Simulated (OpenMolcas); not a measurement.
# Si2 (disilicon) at 6 levels

Aim: a comparison of 6 runs (U-r2SCAN/STO-3G, UM06-2X/STO-3G, UPBE/STO-3G, UPBE0/STO-3G, USVWN5/STO-3G, ROMP2/STO-3G) of Si2 (disilicon). 

The calculation is run with OpenMolcas 26.06.

2 further runs of the same task are left out: 2 set aside as unsound or not needed.

## 1. The system as given

Si2 has 2 atoms, charge 0, and is taken as a triplet. SMILES: `[Si]=[Si]`. Geometry: relaxed at GFN2-xTB.

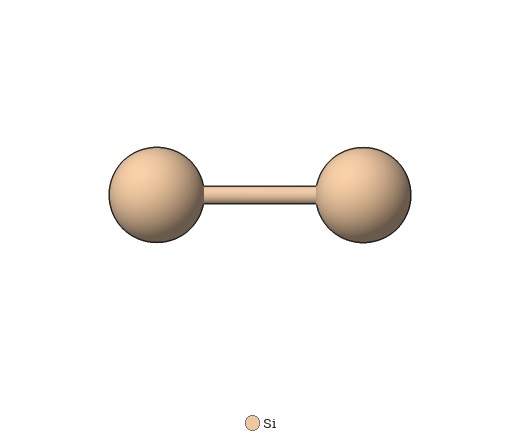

The structure, seen from a chosen angle (silicon light orange).

## 2. The energy at U-r2SCAN/STO-3G (run 1)

Contents of mol.inp:

```
* Si2 Kohn-Sham DFT
>>> EXPORT MOLCAS_PRINT=2
&GATEWAY
BASLIB
$CurrDir
COORD
2
angstrom
Si       0.000000       0.000000       0.000000
Si       0.000000       0.000000       2.174210
BASIS
STO-3G
GROUP
NoSym
&SEWARD
GRIDINPUT
Grid=UltraFine
End of Grid
&SCF
UHF
SPIN
3
KSDFT
2
1.0 MGGA_X_R2SCAN
1.0 MGGA_C_R2SCAN
THRESHOLDS
1e-10 1e-07 1e-07 1e-05
PRORBITALS
1 1
```

The basis set STO-3G is read from a file made from the Basis Set Exchange's data (not shown).

Launch:

```sh
export MOLCAS_MEM=1860
pymolcas mol.inp > mol.log
```

Standard output:

```text
--- Start Module: gateway ---
[...]
--- Stop Module: gateway /rc=_RC_ALL_IS_WELL_ ---
--- Start Module: seward ---
[...]
      Basis functions           18
--- Stop Module: seward /rc=_RC_ALL_IS_WELL_ ---
--- Start Module: scf ---
[...]
       Convergence after  13 Iterations
[...]
::    Total KS-DFT energy                            -572.0073589182
[...]
      Total spin, S                                     1.0005707066
[...]
      Total electronic charge=   28.000000
      Total            charge=   -0.000000
[...]
      Dipole Moment (debye):
      Origin of the operator (angstrom)=    0.0000    0.0000    1.0871
                   X= -3.4350E-15               Y= -8.6309E-16               Z= -2.1937E-06           Total=  2.1937E-06
      Quadrupole Moment (debye*angstrom):
[...]
--- Stop Module: scf /rc=_RC_ALL_IS_WELL_ ---
[...]
```

It took 4.5 s on 1 thread of Arm Neoverse V1, shared host; peak memory 0.37 GiB.

## 3. The energy at UM06-2X/STO-3G (run 2)

Contents of mol.input:

```
&GATEWAY
  BasLib=$CurrDir
  Coord
  2
  angstrom
  Si       0.000000       0.000000       0.000000
  Si       0.000000       0.000000       2.174210
  Basis=STO-3G
  Group=NoSym

&SEWARD
  GridInput
  Grid=UltraFine
  End of Grid

&SCF
  UHF
  Spin=3
  KSDFT=M062X
  Thresholds=1e-10 1e-07 1e-07 1e-05
  PrOrbitals=1 1
```

The basis set STO-3G is read from a file made from the Basis Set Exchange's data (not shown).

Launch:

```sh
export MOLCAS_MEM=1860
pymolcas mol.input > mol.log
```

Standard output:

```text
--- Start Module: gateway ---
[...]
--- Stop Module: gateway /rc=_RC_ALL_IS_WELL_ ---
--- Start Module: seward ---
[...]
      Basis functions           18
--- Stop Module: seward /rc=_RC_ALL_IS_WELL_ ---
--- Start Module: scf ---
[...]
       Convergence after  12 Iterations
[...]
::    Total KS-DFT energy                            -572.0787615425
[...]
      Total spin, S                                     1.0002494513
[...]
      Total electronic charge=   28.000000
      Total            charge=   -0.000000
[...]
      Dipole Moment (debye):
      Origin of the operator (angstrom)=    0.0000    0.0000    1.0871
                   X= -2.1095E-15               Y= -1.5641E-15               Z=  1.4313E-09           Total=  1.4313E-09
      Quadrupole Moment (debye*angstrom):
[...]
--- Stop Module: scf /rc=_RC_ALL_IS_WELL_ ---
[...]
```

Run time: 4.5 s. Hardware: 1 thread of Arm Neoverse V1, shared host; peak memory 0.37 GiB.

Runs 3 to 5 aren't shown in full; the table further down has their settings and results.

## 4. A single-point energy at ROMP2/STO-3G (run 6)

Contents of mol.inp:

```
>>> EXPORT MOLCAS_PRINT=2
&GATEWAY
BASLIB
$CurrDir
COORD
2
angstrom
Si       0.000000       0.000000       0.000000
Si       0.000000       0.000000       2.174210
BASIS
STO-3G
GROUP
NoSym
&SEWARD
&SCF
UHF
SPIN
3
THRESHOLDS
1e-10 1e-07 1e-07 1e-05
PRORBITALS
1 1
&RASSCF
FILEORB
$Project.UnaOrb
SPIN
3
NACTEL
2 0 0
INACTIVE
13
RAS2
2
OUTORBITALS
Canonical
ORBLISTING
Nothing
&CASPT2
IPEA
0.0
FROZEN
10
```

The basis set STO-3G is read from a file made from the Basis Set Exchange's data (not shown).

Launch:

```sh
export MOLCAS_MEM=1860
pymolcas mol.inp > mol.log
```

Standard output:

```text
--- Start Module: gateway ---
[...]
--- Stop Module: gateway /rc=_RC_ALL_IS_WELL_ ---
[...]
      Basis functions           18
[...]
       Convergence after  12 Iterations
[...]
::    Total SCF energy                               -571.0092643972
[...]
      Total spin, S                                     1.0007382382
[...]
--- Start Module: rasscf ---
[...]
      Number of active orbitals                  2
[...]
      Spin quantum number                      1.0
[...]
      Active orbitals                            2
[...]
      Number of CSFs                             1
[...]
      Number of root(s) required                 1
[...]
      Convergence after  5 iterations
[...]
      printout of CI-coefficients larger than  0.05 for root  1
      energy=    -571.008651
      conf/sym  11     Coeff  Weight
             1  uu   1.00000 1.00000
      Natural orbitals and occupation numbers for root  1
      sym 1:   1.000000   1.000000
      ************************************************************************************************************************
      *                                                    Final results                                                     *
[...]
::    RASSCF root number  1 Total energy:   -571.00865076
[...]
      Total electronic charge=   28.000000
      Total            charge=   -0.000000
[...]
      Dipole Moment (debye):
      Origin of the operator (angstrom)=    0.0000    0.0000    1.0871
                   X=  3.0546E-13               Y= -3.4673E-13               Z= -4.5673E-12           Total=  4.5906E-12
      Quadrupole Moment (debye*angstrom):
[...]
--- Stop Module: rasscf /rc=_RC_ALL_IS_WELL_ ---
--- Start Module: caspt2 ---
[...]
 ###    WARNING: User changed nr of frozen orbitals.                         ###
 ###############################################################################
[...]
      E2 (Variational):          -0.0722455584
      Total energy:            -571.0808963223
[...]
      Reference weight:           0.92506
[...]
::    CASPT2 Root  1     Total energy:   -571.08089632
[...]
--- Stop Module: caspt2 /rc=_RC_ALL_IS_WELL_ ---
[...]
```

Run time: 2.4 s. Hardware: 1 thread of Arm Neoverse V1, shared host; peak memory 0.37 GiB.

## 5. Overview of the runs

| run | level | integration grid | frozen core orbitals | energy (Eh) | dipole moment (D) | HOMO energy (eV) | LUMO energy (eV) | wall time |
| --- | --- | --- | --- | --- | --- | --- | --- | --- |
| 1 | U-r2SCAN/STO-3G | UltraFine | – | -572.007359 | 0.00 | -0.03 | 0.61 | 4.5 s |
| 2 | UM06-2X/STO-3G | UltraFine | – | -572.078762 | 0.00 | -1.77 | 2.84 | 4.5 s |
| 3 | UPBE/STO-3G | UltraFine | – | -571.740272 | 0.00 | 0.07 | 0.37 | 3.9 s |
| 4 | UPBE0/STO-3G | UltraFine | – | -571.821853 | 0.00 | -0.96 | 1.54 | 3.9 s |
| 5 | USVWN5/STO-3G | UltraFine | – | -569.699321 | 0.00 | 0.08 | 0.11 | 3.9 s |
| 6 | ROMP2/STO-3G | – | 10 | -571.080896 | – | – | – | 2.4 s |

## 6. Summary of results

| quantity | value |
| --- | --- |
| run 6: total energy | -571.08090 Eh |

What this shows: Totals of different functionals can't be ranked against each other. In runs 1, 2, 3, 4, 5, 6 the basis is minimal, so the values are rough. All runs together took 23 s, the longest 4.5 s.
